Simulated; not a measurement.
```sh
dft run in.yaml --threads 4 --pin off --events-out ev --progress --plain --max-ram 9574MiB
```

```yaml
crystal:
  periodic: [false, false, false]
  atoms:
    - {symbol: Ga, position_ang: [-1.055250, -0.429227, -1.415842]}
    - {symbol: C, position_ang: [0.834474, 0.701492, 1.061753]}
    - {symbol: N, position_ang: [-0.725830, -1.957036, -0.707322]}
    - {symbol: H, position_ang: [0.586183, -0.347229, 0.883601]}
    - {symbol: Cl, position_ang: [-1.233393, 1.579631, -1.988400]}
    - {symbol: H, position_ang: [-0.070714, 1.284735, 1.235347]}
    - {symbol: H, position_ang: [1.378440, 1.115231, 0.211713]}
    - {symbol: H, position_ang: [1.466952, 0.761700, 1.947292]}
    - {symbol: H, position_ang: [-1.180861, -2.709296, -1.227942]}
basis:
  gaussian: {orbitals: def2-TZVPP}
correlation: {method: ccsd_t}
```

Work out the structure from the coordinates.

The species is CH₅ClGaN. Judged by distances it falls into 2 fragments: ClGaHN, CH4. This geometry has Cs symmetry. Coordination, clear cases only: 1 C tetrahedral; 1 N bent.

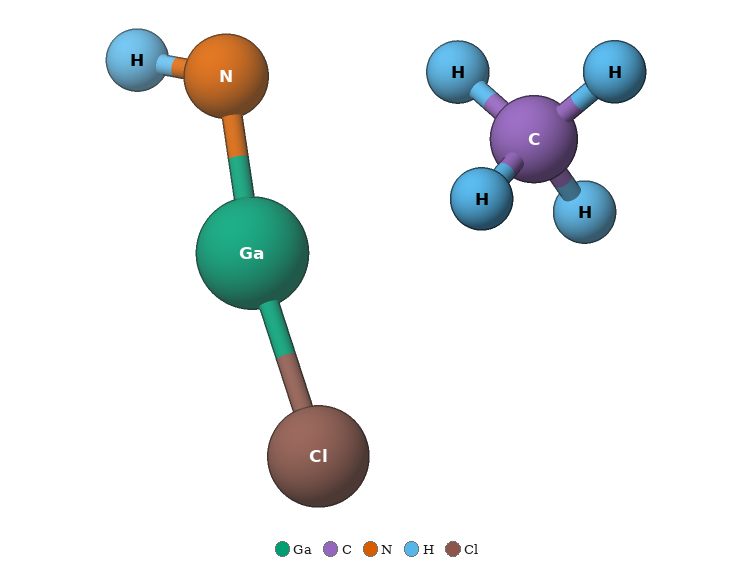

The CCSD(T)/def2-TZVPP run behind this (9 atoms in its input) took 80 s (wall time) on 4 threads of AMD EPYC 7B13. The host was shared, and the program was a development build.
